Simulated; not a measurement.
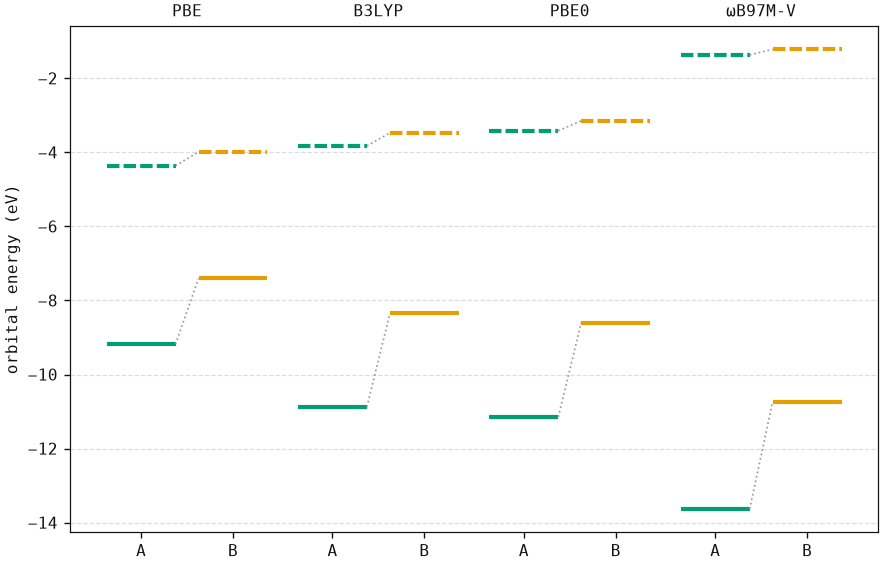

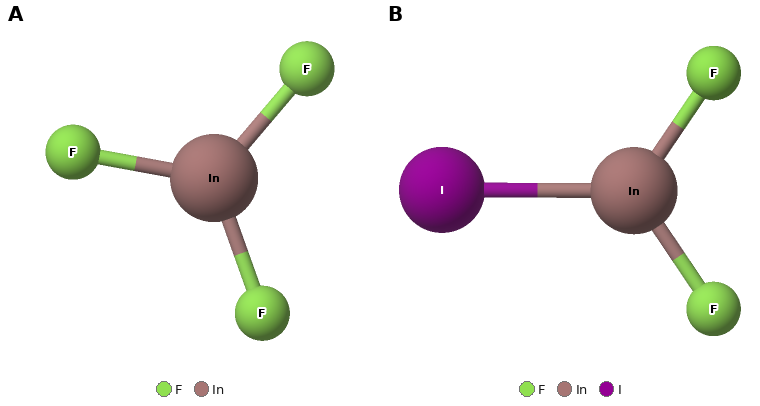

One change: A, InF₃ (SMILES [F][In]([F])[F]), becomes B, InIF₂ (SMILES [F][In]([F])[I]). F on In is replaced by I. HOMO (solid) and LUMO (dashed) computed in def2-TZVPP at PBE0-D4/def2-TZVP geometries, both minima by their frequencies, gas phase.

Q: What does the change do to HOMO and LUMO?

A: PBE: the HOMO rises by 1.77 eV, the LUMO rises by 0.37 eV, and the separation goes from 4.82 to 3.42 eV. B3LYP: the HOMO rises by 2.52 eV, the LUMO rises by 0.35 eV, and the separation goes from 7.05 to 4.88 eV. PBE0: the HOMO rises by 2.55 eV, the LUMO rises by 0.27 eV, and the separation goes from 7.73 to 5.45 eV. ωB97M-V: the HOMO rises by 2.90 eV, the LUMO rises by 0.15 eV, and the separation goes from 12.26 to 9.51 eV.

Q: Do the functionals agree on the effect?

A: They agree on the direction for both levels; the HOMO shift lies between 1.77 and 2.90 eV and the LUMO shift between 0.15 and 0.37 eV, while the separations themselves differ by up to 7.4 eV between functionals.

Caveats: core potentials past krypton; spin-orbit coupling is left out, and with In and I it can shift these values.
